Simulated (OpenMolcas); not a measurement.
# RI-MP2/aug-cc-pVTZ (RICD fitting) run of C3O2 (carbon suboxide)

Aim: the energy change on altering one bond length of C3O2 (carbon suboxide) at RI-MP2/aug-cc-pVTZ (RICD fitting), from 2 runs. 

The calculation is run with OpenMolcas 26.06.

## 1. Starting point

C3O2: 5 atoms, total charge 0, spin state singlet. As SMILES, `O=C=C=C=O`. Geometry: relaxed at PBE0-D4/def2-TZVP.

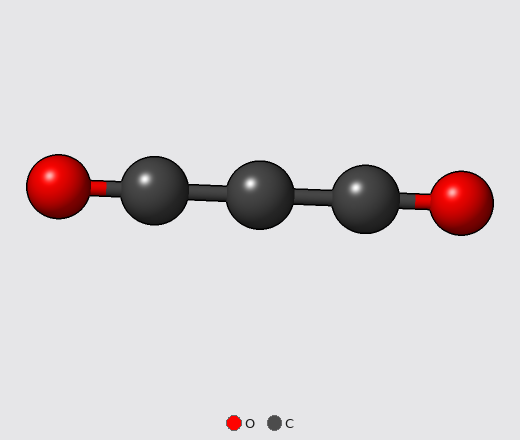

Viewed from a chosen angle; oxygen red, carbon dark grey.

## 2. A single-point energy at RI-MP2/aug-cc-pVTZ (RICD fitting)

job.input

```
* C3O2 RI-MP2

&gateway
  baslib=$CurrDir
  coord
  5
  bohr
  O      0.58468126    -3.90568595     2.36763786
  C      0.31426145    -2.05980148     1.23323527
  C      0.01625164    -0.02796795    -0.01530678
  C     -0.27703385     2.00405456    -1.26460472
  O     -0.54405215     3.85031698    -2.39938526
  basis=aug-cc-pVTZ
  group=NoSym
  ricd

&seward

&scf
  prorbitals=1 1

&mbpt2
  frozen=5
```

The basis set aug-cc-pVTZ is read from a file made from the Basis Set Exchange's data (not shown).

On the command line:

```
export MOLCAS_MEM=1860
pymolcas job.input > job.log
```

What it wrote:

```text
--- Start Module: gateway ---

                                              &GATEWAY

                       available to each process: 1.9 GB of memory, 1 thread

 Basis Set     1 Label: O.AUG-CC-PVTZ
 Basis set is read from library:.
 basistype.tbl is not found

 Basis Set     2 Label: C.AUG-CC-PVTZ
 Basis set is read from library:.
 basistype.tbl is not found

 Basis Set     3 Label: O.AUG-CC-PVTZ
 Basis set is read from library:.
 basistype.tbl is not found

++    Symmetry information:
      ---------------------

                    Character Table for C1

                             E
                    a        1  x, y, xy, Rz, z, xz, Ry, yz, Rx, I
--

++    Basis set information:
      ----------------------

      Basis set label: O.AUG-CC-PVTZ.........

      Electronic valence basis set:
      ------------------
      Associated Effective Charge   8.000000 au
      Associated Actual Charge      8.000000 au
      Nuclear Model: Point charge

      Shell  nPrim  nBasis  Cartesian Spherical Contaminant
         s      11       5        X
         p       6       4        X
         d       3       3                 X
         f       2       2                 X

      Basis set label: C.AUG-CC-PVTZ.........

      Electronic valence basis set:
      ------------------
      Associated Effective Charge   6.000000 au
      Associated Actual Charge      6.000000 au
      Nuclear Model: Point charge

      Shell  nPrim  nBasis  Cartesian Spherical Contaminant
         s      11       5        X
         p       6       4        X
         d       3       3                 X
         f       2       2                 X

      Basis set label: O.AUG-CC-PVTZ.........

      Electronic valence basis set:
      ------------------
      Associated Effective Charge   8.000000 au
      Associated Actual Charge      8.000000 au
      Nuclear Model: Point charge

[... 114 lines left out ...]
      Nuclear repulsion energy =  123.05512293
[... 43 lines left out ...]
++ Convergence information
                                   SCF        iterations: Energy and convergence statistics
[... 16 lines left out ...]
       Convergence after  12 Iterations
[... 3 lines left out ...]
 *                                             SCF/KS-DFT Program, Final results                                             *
 *                                                       Final Results                                                       *
[... 71 lines left out ...]
      Dipole Moment (debye):
[... 20 lines left out ...]
WARNING!
[... 13 lines left out ...]
      Nuclear repulsion energy =  123.05512293
[... 1 line left out ...]
      Contents of RUNFILE file:
      -------------------------

      Symmetry species                           1
                                                 a
      Number of basis functions                230
      Frozen occupied orbitals                   5
      Active occupied orbitals                  12
      Active external orbitals                 213
      Deleted external orbitals                  0

      Reference numbers of frozen occupied orbitals according to the original input sequence
      symmetry species 1                        1  2  3  4  5

      Energies of the active occupied orbitals

      symmetry species 1                    -1.504377     -1.503307     -1.115895     -0.944801     -0.764565
                                            -0.753367     -0.675572     -0.675572     -0.643767     -0.643767
                                            -0.409503     -0.409503

      Energies of the active external orbitals

      symmetry species 1                     0.047693      0.055677      0.064261      0.064261      0.070642
                                             0.070642      0.078895      0.100121      0.100121      0.129568
                                             0.148196      0.148196      0.172656      0.211439      0.227761
                                             0.232418      0.232420      0.235383      0.245921      0.245922
[... 38 lines of this table left out ...]
                                            16.933730     21.071935     22.709224

      ********************************************************************************************************
      *                                               Results                                                *
      ********************************************************************************************************

       SCF energy                           =     -263.3780041052 a.u.
       Second-order correlation energy      =       -0.9143255399 a.u.
       ( Opposite-Spin contribution         =       -0.6676891906 )

       Total energy                         =     -264.2923296452 a.u.

       Reference weight ( Cref**2 )         =        0.77808

::    Total MBPT2 energy                             -264.2923296452

       Zeroth-order energy (E0)             =      -47.8796221746 a.u.

       Shanks-type energy S1(E)             =     -264.2962255133 a.u.

--- Stop Module: mbpt2 /rc=_RC_ALL_IS_WELL_ ---
--- Module mbpt2 spent 1 second ---

.##################.
.# Happy landing! #.
.##################.

    Timing: Wall=34.98 User=33.58 System=1.39
```

Wall time 35 s (1 thread of Arm Neoverse V1, shared host); peak memory 0.37 GiB.

## 3. The distorted shape, same level

job.input

```
* C3O2 RI-MP2
>>> EXPORT MOLCAS_PRINT=2

&GATEWAY
 BasLib = $CurrDir
 Coord
 5
 bohr
 O      0.73368995    -4.92162729     2.99192400
 C      0.46327014    -3.07574281     1.85752141
 C      0.01625164    -0.02796795    -0.01530678
 C     -0.27703385     2.00405456    -1.26460472
 O     -0.54405215     3.85031698    -2.39938526
 Basis = aug-cc-pVTZ
 Group = NoSym
 RICD

&SEWARD

&SCF
 PrOrbitals = 1 1

&MBPT2
 Frozen = 5
```

The basis set aug-cc-pVTZ is read from a file made from the Basis Set Exchange's data (not shown).

On the command line:

```
export MOLCAS_MEM=1860
pymolcas job.input > job.log
```

What it wrote:

```text
--- Start Module: gateway ---

                                              &GATEWAY

                       available to each process: 1.9 GB of memory, 1 thread

 Basis Set     1 Label: O.AUG-CC-PVTZ
 Basis set is read from library:.
 basistype.tbl is not found

 Basis Set     2 Label: C.AUG-CC-PVTZ
 Basis set is read from library:.
 basistype.tbl is not found

 Basis Set     3 Label: O.AUG-CC-PVTZ
 Basis set is read from library:.
 basistype.tbl is not found

++    Symmetry information:
      ---------------------

                    Character Table for C1

                             E
                    a        1  x, y, xy, Rz, z, xz, Ry, yz, Rx, I
--

++    Basis set information:
      ----------------------

      Basis set label: O.AUG-CC-PVTZ.........

      Electronic valence basis set:
      ------------------
      Associated Effective Charge   8.000000 au
      Associated Actual Charge      8.000000 au
      Nuclear Model: Point charge

      Shell  nPrim  nBasis  Cartesian Spherical Contaminant
         s      11       5        X
         p       6       4        X
         d       3       3                 X
         f       2       2                 X

      Basis set label: C.AUG-CC-PVTZ.........

      Electronic valence basis set:
      ------------------
      Associated Effective Charge   6.000000 au
      Associated Actual Charge      6.000000 au
      Nuclear Model: Point charge

      Shell  nPrim  nBasis  Cartesian Spherical Contaminant
         s      11       5        X
         p       6       4        X
         d       3       3                 X
         f       2       2                 X

      Basis set label: O.AUG-CC-PVTZ.........

      Electronic valence basis set:
      ------------------
      Associated Effective Charge   8.000000 au
      Associated Actual Charge      8.000000 au
      Nuclear Model: Point charge

[... 105 lines left out ...]
      Nuclear repulsion energy =  111.56874634
[... 43 lines left out ...]
++ Convergence information
                                   SCF        iterations: Energy and convergence statistics
[... 19 lines left out ...]
       Convergence after  15 Iterations
[... 3 lines left out ...]
 *                                             SCF/KS-DFT Program, Final results                                             *
 *                                                       Final Results                                                       *
[... 71 lines left out ...]
      Dipole Moment (debye):
[... 20 lines left out ...]
WARNING!
[... 13 lines left out ...]
      Nuclear repulsion energy =  111.56874634
[... 1 line left out ...]
      Contents of RUNFILE file:
      -------------------------

      Symmetry species                           1
                                                 a
      Number of basis functions                230
      Frozen occupied orbitals                   5
      Active occupied orbitals                  12
      Active external orbitals                 213
      Deleted external orbitals                  0

      Reference numbers of frozen occupied orbitals according to the original input sequence
      symmetry species 1                        1  2  3  4  5

      Energies of the active occupied orbitals

      symmetry species 1                    -1.596993     -1.442210     -1.022060     -0.891603     -0.746286
                                            -0.721391     -0.721391     -0.694759     -0.608369     -0.608369
                                            -0.363940     -0.363940

      Energies of the active external orbitals

      symmetry species 1                     0.009471      0.032745      0.032745      0.041086      0.065966
                                             0.069326      0.069327      0.080254      0.105756      0.105756
                                             0.132557      0.151944      0.151944      0.176749      0.210619
                                             0.217547      0.217547      0.226602      0.245180      0.245180
[... 38 lines of this table left out ...]
                                            15.758739     16.808927     20.023981

      ********************************************************************************************************
      *                                               Results                                                *
      ********************************************************************************************************

       SCF energy                           =     -263.1668512034 a.u.
       Second-order correlation energy      =       -0.9213217163 a.u.
       ( Opposite-Spin contribution         =       -0.6780120710 )

       Total energy                         =     -264.0881729197 a.u.

       Reference weight ( Cref**2 )         =        0.76593

::    Total MBPT2 energy                             -264.0881729197

       Zeroth-order energy (E0)             =      -59.1653129809 a.u.

       Shanks-type energy S1(E)             =     -264.0923527148 a.u.

--- Stop Module: mbpt2 /rc=_RC_ALL_IS_WELL_ ---
--- Module mbpt2 spent 1 second ---

.##################.
.# Happy landing! #.
.##################.

    Timing: Wall=40.05 User=38.57 System=1.46
```

It took 41 s on 1 thread of Arm Neoverse V1, shared host; peak memory 0.37 GiB.

## 4. Outcome

Level: RI-MP2/aug-cc-pVTZ (RICD fitting), 5 core orbitals frozen.

| quantity | value |
| --- | --- |
| first shape: total energy | -264.29233 Eh |
| first shape: dipole moment (mean-field density) | 0.00 D |
| first shape: HOMO energy (Hartree–Fock orbitals) | -11.14 eV |
| first shape: LUMO energy (Hartree–Fock orbitals) | 1.30 eV |
| first shape: HOMO–LUMO gap (Hartree–Fock orbitals) | 12.44 eV |
| first shape: correlation energy (5 core orbitals frozen) | -914.3 mEh |
| distorted shape: total energy | -264.08817 Eh |
| distorted shape: dipole moment (mean-field density) | 5.13 D |
| distorted shape: HOMO energy (Hartree–Fock orbitals) | -9.90 eV |
| distorted shape: LUMO energy (Hartree–Fock orbitals) | 0.26 eV |
| distorted shape: HOMO–LUMO gap (Hartree–Fock orbitals) | 10.16 eV |
| distorted shape: correlation energy (5 core orbitals frozen) | -921.3 mEh |
| energy change with the C2–C3 bond stretched from 1.272 to 1.908 Å | 5.555 eV |

**Reading.** With the C2–C3 bond stretched from 1.272 to 1.908 Å the energy rises by 5.56 eV (536 kJ/mol). The first shape isn't relaxed at this level, so the change isn't measured from a minimum. A restricted reference can't describe the breaking bond well at this length. Mulliken charges (distorted shape) of the mean-field density run from -0.44 on O5 to +0.51 on C3; in a basis this large or diffuse they mean little.
